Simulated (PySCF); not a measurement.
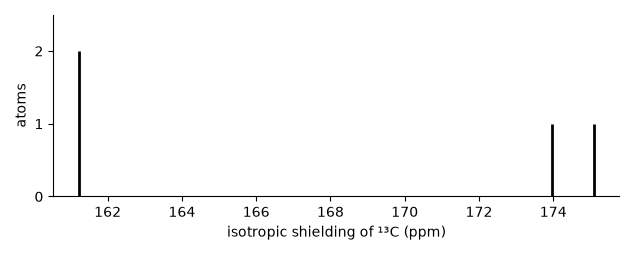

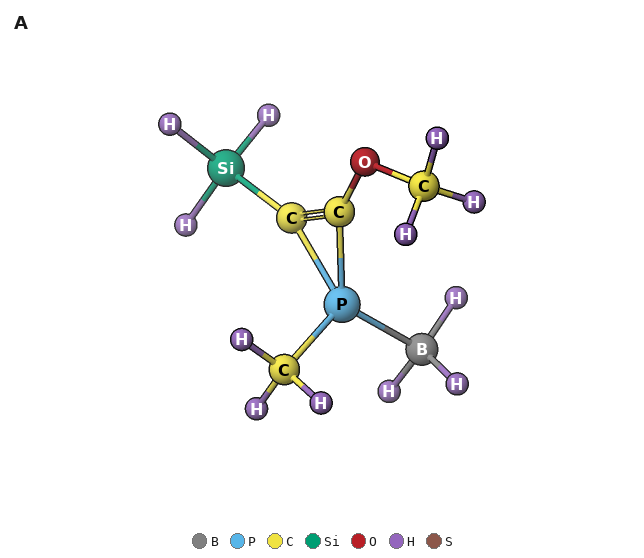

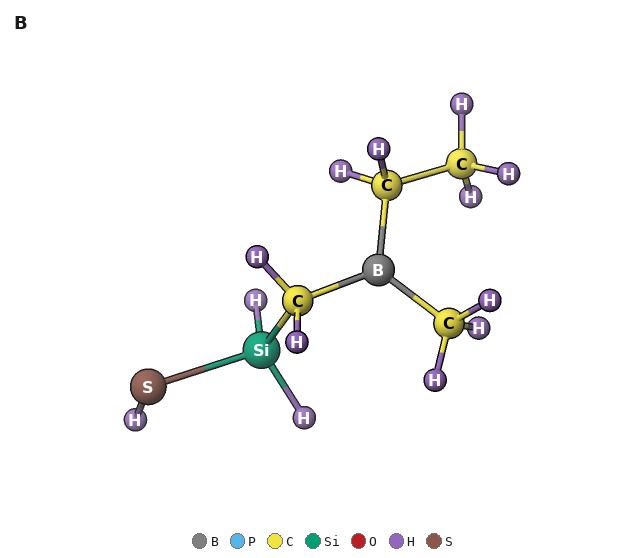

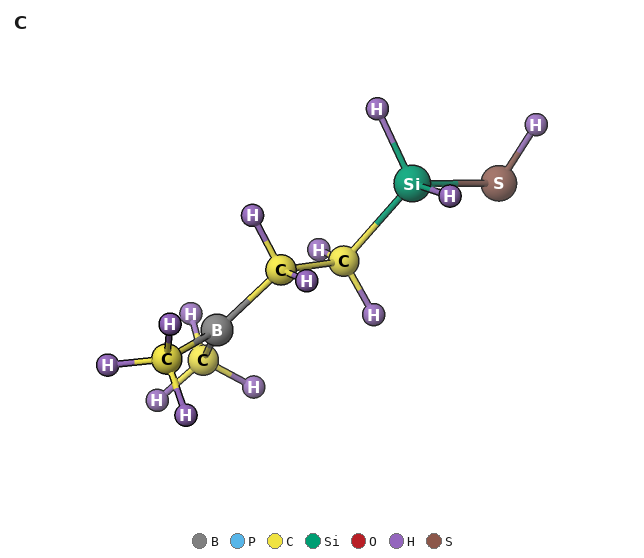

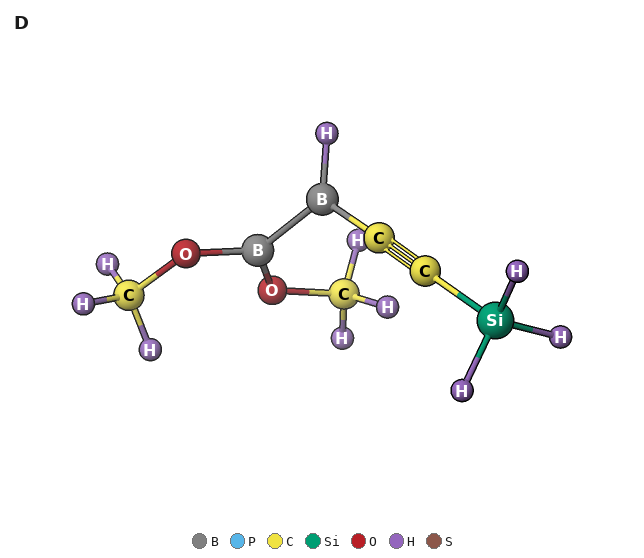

The sticks are computed shieldings of one of the molecules, for one fixed geometry (GFN2-xTB) with near-equal lines merged to their mean. Low shielding means a high chemical shift. Method: GIAO PBE0/pcSseg-1 NMR shielding, non-relativistic, gas phase (PySCF 2.14.0).

Which molecule gives this pattern?

B, `CCB(C)C[SiH2]S`. Its 4 C atoms give lines at 161.2 (2 atoms), 174.0, 175.1 ppm.

The geometry is semi-empirical. Around B, Si such bond lengths and angles can be off by a tenth of an ångström or more and by several degrees, and values that hang on the shape move with them.

Run times: 4 timed runs behind this (PBE0/pcSseg-1 NMR shielding; inputs of 19 to 20 atoms) took 25 to 50 s of wall time each, on one thread of Arm Neoverse V2 or Intel Xeon Platinum 8488C. The hosts were shared with other jobs, which can slow a run.
